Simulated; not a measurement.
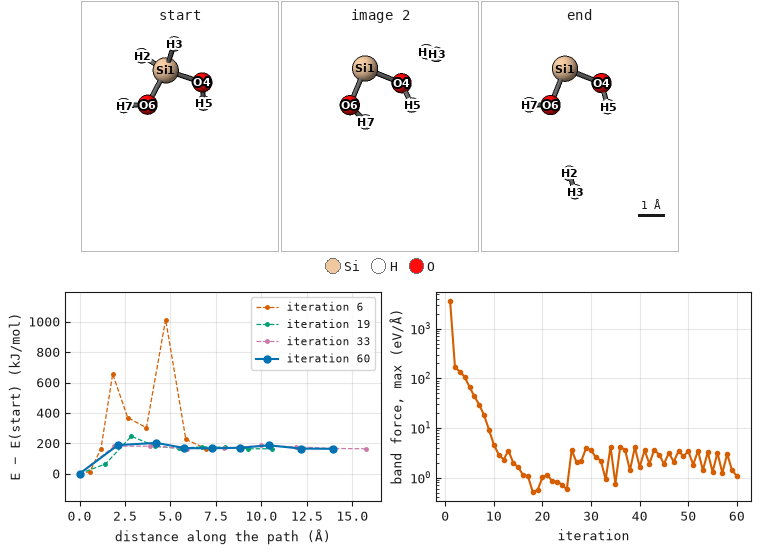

A search for the minimum-energy path of SiH4O2 by the nudged elastic band. Images are numbered from 0 (start) to 8 (end). The plot follows the band through its iterations. Style: ball-and-stick. Shown at a tilt.

Theory: RHF/def2-SVP. Run with 7 movable images; climbing image; force threshold 0.03 eV/Å; iteration limit 60; starting path through a guess of the saddle point.

Did the band converge, and can the barrier be trusted?

Answer. The result isn't final. The band hadn't converged when the run stopped after 60 iterations. The largest component of the band force went from 3500 to 1.1 eV/Å. The barrier read from it is provisional: over the last two iterations the highest image moved from 195.3 kJ/mol to 202.7 kJ/mol. The first iteration put the highest image at 40791.7 kJ/mol. The highest point, image 2, lies 202.7 kJ/mol above the start and 38.8 kJ/mol above the end; the end is at +163.9 kJ/mol relative to the start.

Limits of the set-up: Hartree-Fock leaves out electron correlation.

Cost: the run behind this (7 atoms in its input) lasted 3.4 min of wall time on one thread of Arm Neoverse V2, with a peak memory of 0.11 GiB. The command was `dft run input.yaml --threads 1 --pin off --max-ram 2048MiB --backend cpu --events-out ev --progress --plain --runs-dir out`. The host was shared, and the program was a development build.
